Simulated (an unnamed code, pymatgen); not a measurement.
## Powder patterns of ZnCr3C with pymatgen

Wanted: positions, intensities and indices of the lines of ZnCr3C. A made-up structure: cell and coordinates come from a PBEsol relaxation of a made-up starting structure.

Library: pymatgen 2026.9.24; kinematic powder X-ray diffraction, neutral independent atoms without anomalous dispersion, Lorentz-polarisation factor of an unpolarised beam without monochromator. For the neutron runs: kinematic powder neutron diffraction, constant wavelength, bound coherent scattering lengths of natural elements, Lorentz factor 1/(sin² θ cos θ), nuclear scattering alone.

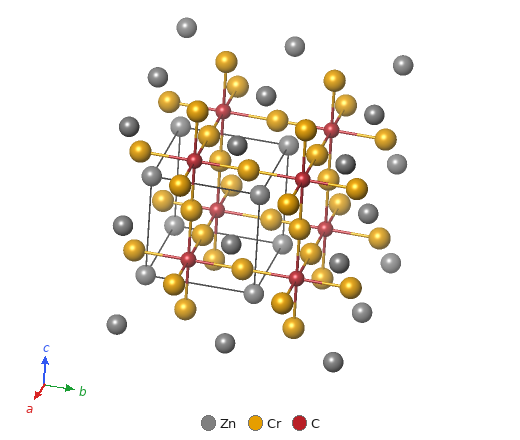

The cell (zinc grey, chromium yellow, carbon red).

## Run 1: Cu Kα1 X-rays, λ = 1.54056 Å

Contents of POSCAR:

```
sample
1.0
    3.8041097900     0.0000000000     0.0000000000
    0.0000000000     3.8041097900     0.0000000000
    0.0000000000     0.0000000000     3.8041097900
Zn Cr C
1 3 1
Direct
0.00000000 0.00000000 0.00000000
0.50000000 0.00000000 0.50000000
0.50000000 0.50000000 0.00000000
0.00000000 0.50000000 0.50000000
0.50000000 0.50000000 0.50000000
```

File run.py:

```python
from pymatgen.analysis.diffraction.xrd import XRDCalculator
from pymatgen.core import Structure

s = Structure.from_file("POSCAR")
print(s.composition.formula, "|", len(s), "sites | density %.3f g/cm^3" % s.density)
calc = XRDCalculator(wavelength="CuKa1", debye_waller_factors={"Zn": 0.37, "Cr": 0.47, "C": 0.68})
pat = calc.get_pattern(s, two_theta_range=(10, 80))
print("2theta      d       I   hkl x multiplicity")
for tt, d, i, hkls in zip(pat.x, pat.d_hkls, pat.y, pat.hkls):
    if i >= 1:
        print("%7.3f %7.4f %7.2f  " % (tt, d, i) + " ".join("(" + " ".join(map(str, h["hkl"])) + ")x%d" % h["multiplicity"] for h in hkls))
```

```console
$ python run.py
```

```text
Zn1 Cr3 C1 | 5 sites | density 7.041 g/cm^3
2theta      d       I   hkl x multiplicity
 33.280  2.6899    4.54  (1 1 0)x12
 41.062  2.1963  100.00  (1 1 1)x8
 47.779  1.9021   54.09  (2 0 0)x6
 59.470  1.5530    1.57  (2 1 1)x24
 69.880  1.3450   28.77  (2 2 0)x12
```

Time and hardware: 1.6 s on 4 threads of Arm Neoverse V1 (shared host), peak memory 0.16 GiB.

5 lines are printed; the strongest is 111 at 41.06° (d = 2.196 Å).

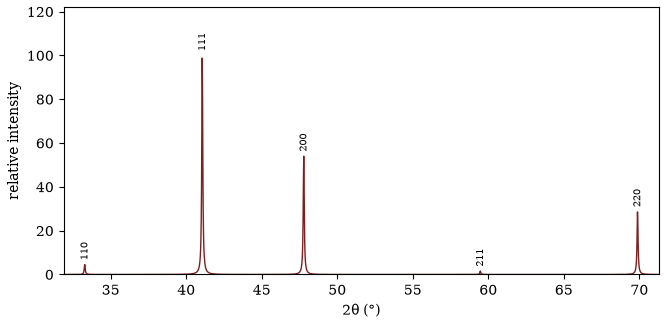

## Run 2: neutrons of λ = 1.622 Å

Contents of sample.cif:

```cif
data_sample
_cell_length_a 3.80411
_cell_length_b 3.80411
_cell_length_c 3.80411
_cell_angle_alpha 90.0000
_cell_angle_beta 90.0000
_cell_angle_gamma 90.0000
_space_group_name_H-M_alt 'Pm-3m'
_space_group_IT_number 221
loop_
_space_group_symop_operation_xyz
  'x,y,z'
  '-x,-y,-z'
  '-y,x,z'
  'y,-x,-z'
  '-x,-y,z'
  'x,y,-z'
  'y,-x,z'
  '-y,x,-z'
  'x,-y,-z'
  '-x,y,z'
  '-y,-x,-z'
  'y,x,z'
  '-x,y,-z'
  'x,-y,z'
  'y,x,-z'
  '-y,-x,z'
  'z,x,y'
  '-z,-x,-y'
  'z,-y,x'
  '-z,y,-x'
  'z,-x,-y'
  '-z,x,y'
  'z,y,-x'
  '-z,-y,x'
  '-z,x,-y'
  'z,-x,y'
  '-z,-y,-x'
  'z,y,x'
  '-z,-x,y'
  'z,x,-y'
  '-z,y,x'
  'z,-y,-x'
  'y,z,x'
  '-y,-z,-x'
  'x,z,-y'
  '-x,-z,y'
  '-y,z,-x'
  'y,-z,x'
  '-x,z,y'
  'x,-z,-y'
  '-y,-z,x'
  'y,z,-x'
  '-x,-z,-y'
  'x,z,y'
  'y,-z,-x'
  '-y,z,x'
  'x,-z,y'
  '-x,z,-y'
loop_
_atom_site_label
_atom_site_type_symbol
_atom_site_fract_x
_atom_site_fract_y
_atom_site_fract_z
_atom_site_occupancy
  Zn1 Zn 0.000000 0.000000 0.000000 1
  Cr1 Cr 0.500000 0.000000 0.500000 1
  C1 C 0.500000 0.500000 0.500000 1
```

Contents of run.py:

```python
from pymatgen.analysis.diffraction.neutron import NDCalculator
from pymatgen.core import Structure

s = Structure.from_file("sample.cif")
print(s.composition.formula, "|", len(s), "sites | density %.3f g/cm^3" % s.density)
calc = NDCalculator(wavelength=1.622, debye_waller_factors={"Zn": 0.36, "Cr": 0.54, "C": 0.7})
pat = calc.get_pattern(s, two_theta_range=(10, 120))
print("two_theta,d_spacing,intensity,reflections")
for tt, d, i, hkls in zip(pat.x, pat.d_hkls, pat.y, pat.hkls):
    if i < 0.1:
        continue
    print(f"{tt:.3f},{d:.4f},{i:.2f}," + " ".join("(" + " ".join(map(str, h["hkl"])) + ")x%d" % h["multiplicity"] for h in hkls))
```

```console
$ python run.py
```

```text
Zn1 Cr3 C1 | 5 sites | density 7.041 g/cm^3
two_theta,d_spacing,intensity,reflections
24.619,3.8041,14.37,(1 0 0)x6
35.095,2.6899,52.38,(1 1 0)x12
43.340,2.1963,31.34,(1 1 1)x8
50.476,1.9021,95.03,(2 0 0)x6
56.941,1.7012,11.12,(2 1 0)x24
62.961,1.5530,36.23,(2 1 1)x24
74.169,1.3450,100.00,(2 2 0)x12
79.520,1.2680,7.67,(2 2 1)x24 (3 0 0)x6
84.779,1.2030,23.30,(3 1 0)x24
89.994,1.1470,30.72,(3 1 1)x24
95.210,1.0982,48.81,(2 2 2)x8
100.469,1.0551,4.42,(3 2 0)x24
105.819,1.0167,37.85,(3 2 1)x48
117.027,0.9510,32.90,(4 0 0)x6
```

It took 1.4 s on 4 threads of Arm Neoverse V1, on a shared host, peak memory 0.16 GiB.

14 lines are printed; the strongest is 220 at 74.17° (d = 1.345 Å).

## Run 3: X-rays of λ = 1.2398 Å

run.py:

```python
from pymatgen.analysis.diffraction.xrd import XRDCalculator
from pymatgen.core import Lattice, Structure

s = Structure.from_spacegroup(
    "Pm-3m", Lattice.cubic(3.80411),
    ["Zn", "Cr", "C"],
    [[0, 0, 0],
     [0.5, 0, 0.5],
     [0.5, 0.5, 0.5]], tol=1e-3)
print(s.composition.formula, "|", len(s), "sites | density %.3f g/cm^3" % s.density)
calc = XRDCalculator(wavelength=1.2398, debye_waller_factors={"Zn": 1.36, "Cr": 1.0, "C": 1.7})
pat = calc.get_pattern(s, two_theta_range=(10, 95))
print("2theta      d       I   hkl x multiplicity")
for tt, d, i, hkls in zip(pat.x, pat.d_hkls, pat.y, pat.hkls):
    if i >= 0.1:
        print("%7.3f %7.4f %7.2f  " % (tt, d, i) + " ".join("(" + " ".join(map(str, h["hkl"])) + ")x%d" % h["multiplicity"] for h in hkls))
```

```console
$ python run.py
```

```text
Zn1 Cr3 C1 | 5 sites | density 7.041 g/cm^3
2theta      d       I   hkl x multiplicity
 26.648  2.6899    4.18  (1 1 0)x12
 32.789  2.1963  100.00  (1 1 1)x8
 38.042  1.9021   53.52  (2 0 0)x6
 42.739  1.7012    0.23  (2 1 0)x24
 47.051  1.5530    1.18  (2 1 1)x24
 54.891  1.3450   26.36  (2 2 0)x12
 62.036  1.2030    0.36  (3 1 0)x24
 65.430  1.1470   22.02  (3 1 1)x24
 68.734  1.0982    6.75  (2 2 2)x8
 75.139  1.0167    0.29  (3 2 1)x48
 81.358  0.9510    2.48  (4 0 0)x6
 87.476  0.8966    0.10  (4 1 1)x24 (3 3 0)x12
 90.520  0.8727    5.84  (3 3 1)x24
 93.565  0.8506    5.98  (4 2 0)x24
```

Run time: 1.4 s on 4 threads of Arm Neoverse V1, on a shared host, peak memory 0.17 GiB.

14 lines are printed; the strongest is 111 at 32.79° (d = 2.196 Å).

**Reading.** The cell of run 1 is cubic, Pm-3m. In the true structure no condition holds for general hkl: the lattice is primitive. The space group sets no further condition on zones or rows. Absences alone leave P23, Pm-3, P432, P-43m and Pm-3m; intensities must choose among them. Among the listed lines only 111 breaks h+k+l=2n and only 110 and 211 break h, k, l all odd or all even, so the primitive lattice rests on few lines. The listed lines don't settle it: they also obey conditions that the true group lacks (for one, 0kl: k+l=2n), since the lines that break them are weak, overlapped or out of range. Groups such as Pn-3, Pn-3m, P2_13 and P4_232, each with conditions of its own, can't be excluded from this list.

[Logs are printed without paths, hosts, clocks, repeated set-up lines and the standing remarks that a program may print on its own settings, such as how far it seeks lower states.]

[A formula made up here can match a known compound.]
